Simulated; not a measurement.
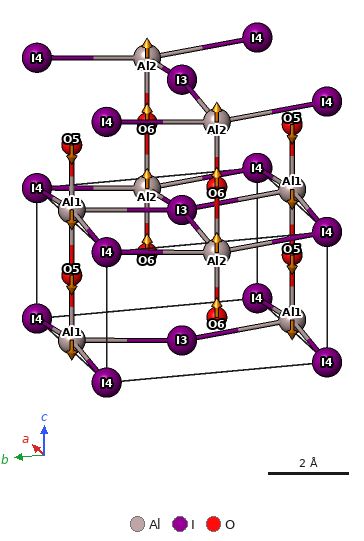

A relaxation of solid AlIO (built on the LiBeP-129 type type). The starting structure is drawn; orange arrows show the displacements (the part carried along by the change of the cell is left out), magnified 10 times.

The picture is a ball-and-stick view of the cell of the calculation, repeated 1 × 1 × 2 with one cell outlined, seen from a free direction.

The calculation used an electronic-structure code, DFT, r2SCAN+rVV10, plane waves, PAW.

The input:
```yaml
crystal:
  lattice:
    - [5.8499598191, 0.0, 0.0]
    - [0.0, 5.8499598191, 0.0]
    - [0.0, 0.0, 3.4481028965]
  atoms:
    - { symbol: Al, position: [0.5, 0.0, 0.0789634755] }
    - { symbol: Al, position: [0.0, 0.5, 0.9210365245] }
    - { symbol: I, position: [0.5, 0.5, 0.0] }
    - { symbol: I, position: [0.0, 0.0, 0.0] }
    - { symbol: O, position: [0.5, 0.0, 0.5771422941] }
    - { symbol: O, position: [0.0, 0.5, 0.4228577059] }
kpoints:
  mp_grid: { grid: [4, 4, 6] }
hamiltonian:
  xc: r2scan
  dispersion: rvv10
scf:
  occupations: { method: fermi_dirac, width: 0.03 }
relax:
  f_tol: 0.01
  cell: {}
  max_steps: 120
```

Command:
```bash
dft run input.yaml --threads 2 --pin off --max-ram 2211MiB --backend cpu --events-out ev --progress --plain --runs-dir out
```

**What did the optimiser do to the structure, and how much energy did it gain?**

The largest moves relative to the cell, 0.055 Å, are those of Al1, Al2, O5 and O6. Al1 goes along −c. Largest moves by element: Al 0.055 Å, O 0.054 Å. I stays in place. The volume changes by +0.8 %, with a = b 5.850 → 5.885 Å (+0.6 %), c 3.448 → 3.433 Å (−0.4 %). Some distances before and after: Al1–I3 2.938 → 2.951 Å, Al1–O5 1.730 → 1.722 Å, Al1–O5 (another image) 1.718 → 1.711 Å. Among the angles between lasting bonds that change: I3–Al1–I3 169.4° → 171.6°, Al1–I3–Al1 169.4° → 171.6°. The space group stays P4/nmm (No. 129). Over 3 accepted moves (4 points after the start) the energy falls by 1.2 meV per atom. The largest force component goes from 0.06 to 0.0068 eV/Å. The pressure goes from −0.23 to 0.00 GPa. The SCF was repeated once at an unchanged geometry on a basis and grid sized afresh for the cell, which shifted the energy by less than 0.05 meV per atom at most. Cost: 55 s on 2 threads of Intel(R) Xeon(R) Platinum 8488C (Sapphire Rapids) (shared host), peak memory 0.81 GiB.
